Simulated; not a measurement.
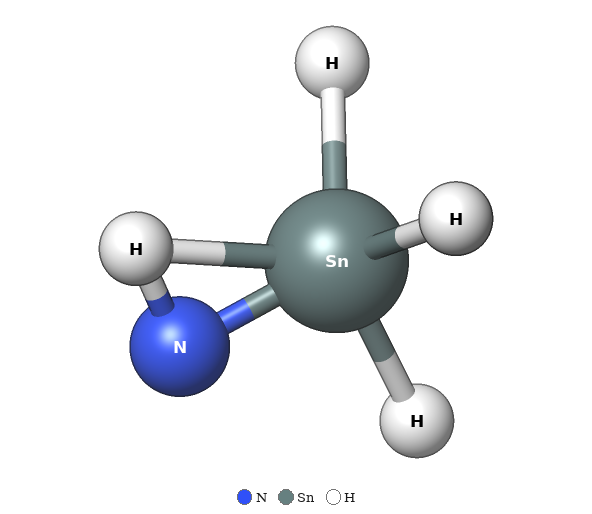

Starting geometry of the run.

Input file:

```yaml
crystal:
  periodic: [false, false, false]
  atoms:
    - {symbol: N, position_ang: [-0.230068, -1.205901, 0.259313]}
    - {symbol: Sn, position_ang: [-0.094335, 0.180344, -0.119190]}
    - {symbol: H, position_ang: [0.641456, -1.139507, 0.781413]}
    - {symbol: H, position_ang: [-1.547782, 0.131734, -1.010472]}
    - {symbol: H, position_ang: [1.357695, 0.619354, -1.144365]}
    - {symbol: H, position_ang: [-0.126966, 1.413975, 1.233301]}
basis:
  gaussian: {orbitals: def2-SVPD}
total_charge: -1
hamiltonian: {xc: pbe, dispersion: d4}
relax: {f_tol: 0.03, max_steps: 250}
```

It was started with:

```sh
dft run in.yaml --threads 2 --pin off --events-out ev --progress --plain --max-ram 4352MiB
```

Result (its end):

```
784 factors; their error is unknown
mean field -7382.28012732 eV, -271.2937907897 hartree, gradient 2.6e-5 eV, S^2 0.000000; 1 other end points of the search recorded, 0 dependent functions left out
the calculation of the forces begins
reference -7382.28017538 eV, -271.2937925561 hartree; 17, 17 occupied and 67, 67 virtual orbitals, 784 factors
Total energy: -7382.39449097 eV, -271.2979935764 hartree
Atom 0 at    -0.081100    -1.633064     0.495139 Å, force     0.000457     0.001933    -0.000348 eV/Å
Atom 1 at    -0.109298     0.270320    -0.158587 Å, force     0.001958    -0.002973     0.002234 eV/Å
Atom 2 at     0.783832    -1.725520     1.066110 Å, force    -0.000625     0.000556    -0.000575 eV/Å
Atom 3 at    -1.555833     0.506773    -1.140859 Å, force    -0.001383     0.000602    -0.001069 eV/Å
Atom 4 at     1.175875     0.918931    -1.243401 Å, force    -0.000321     0.000022     0.000070 eV/Å
Atom 5 at    -0.213476     1.662559     0.981599 Å, force    -0.000085    -0.000140    -0.000312 eV/Å
Dipole moment:     0.122289     0.531916    -0.101411 e Å
```

Time and hardware: the calculation behind this (6 atoms in its input) took 8 s of wall time on 2 threads of Arm Neoverse V2. The host was shared with other jobs. The program was a development build.
